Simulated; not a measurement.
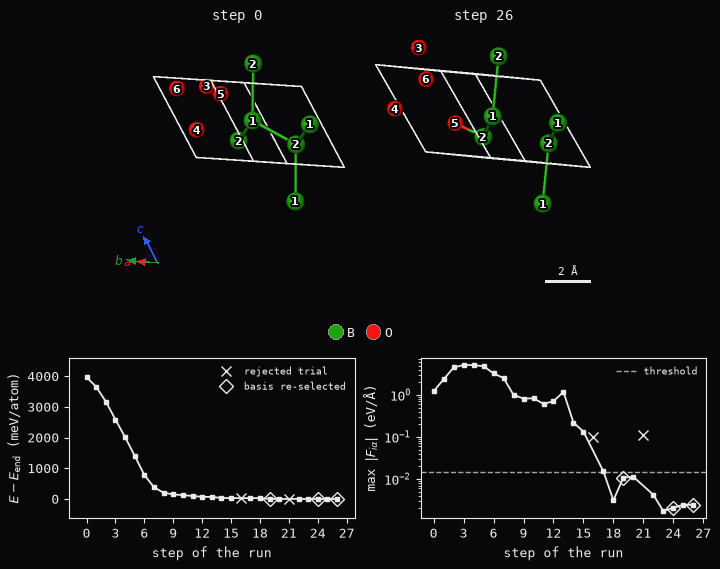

First and last geometry of a relaxation of a crystal of BO2 (built on the cubic Laves (C15)_227 type) (coarse preliminary run), with the history of the run. Style: ball-and-stick. Shown: the cell of the calculation, reduced to other axes, from a free direction. Lengths and directions refer to the drawn axes.

Theory: DFT PBE, scalar-relativistic, plane waves, PAW.

Input
```yaml
crystal:
  lattice:
    - [-0.0025828495, 3.0200439335, 2.9815126779]
    - [2.9517387925, 0.0883548637, 2.8905749647]
    - [3.0510411825, 3.0284086103, -0.0109475263]
  atoms:
    - { symbol: B, position: [0.4798029314, 0.4642871205, 0.5406152864] }
    - { symbol: B, position: [0.7466908394, 0.750733006, 0.7345837355] }
    - { symbol: O, position: [0.0802918963, 0.1432419234, 0.1631699556] }
    - { symbol: O, position: [0.6456459033, 0.1410115052, 0.1023744346] }
    - { symbol: O, position: [0.1646494271, 0.1151305353, 0.5698801725] }
    - { symbol: O, position: [0.1329190025, 0.6355959096, 0.1393764155] }
basis:
  ecutwfc: 420
kpoints:
  mp_grid: { grid: [6, 6, 6] }
hamiltonian:
  xc: pbe
scf:
  occupations: { method: gaussian, width: 0.1 }
output:
  forces: true
  stress: true
  eigenvalues: true
relax:
  adjacent_minimum: "off"
  f_tol: 0.015
  max_steps: 120
  cell: { stress_tol: 0.15 }
```

> Read the history and describe the run.

It converged. After 21 accepted moves (26 points after the start) the energy has fallen by 3968 meV per atom. The largest force component goes from 1.2 to 0.0024 eV/Å. The pressure goes from 3.61 to 0.01 GPa. The line search rejected the trial steps at points 16, 21 of the run, counted from 0. The SCF was repeated 3 times at an unchanged geometry on a basis and grid sized afresh for the cell, which shifted the energy by 23.0 meV per atom at most. The largest move relative to the cell is that of O5, 1.90 Å roughly along [2 0 −3]. By element the largest moves are O 1.90 Å, B 0.78 Å. Cell: a 4.132 → 4.548 Å (+10.1 %), b 4.132 → 4.507 Å (+9.1 %), c 4.163 → 4.585 Å (+10.1 %), α 62.1° → 58.6°, β 61.5° → 58.2°, γ 62.7° → 59.0°. Volume +22.3 %. Some distances before and after: B2–O3 2.428 → 1.444 Å, B1–O6 2.419 → 1.441 Å, B2–O6 2.398 → 1.440 Å, B2–O5 2.396 → 1.471 Å. New near contacts form: B1–O3 (2.36 → 1.45 Å), B1–O4 (2.35 → 1.44 Å), B1–O5 (2.34 → 1.47 Å), B1–O6 (2.42 → 1.44 Å). The space group, which depends on the tolerance, stays P1 (No. 1).

The PBE cell relaxation behind this (6 atoms in its input) took 3.2 min of wall time on one thread (processor not recorded). The program was a development build.
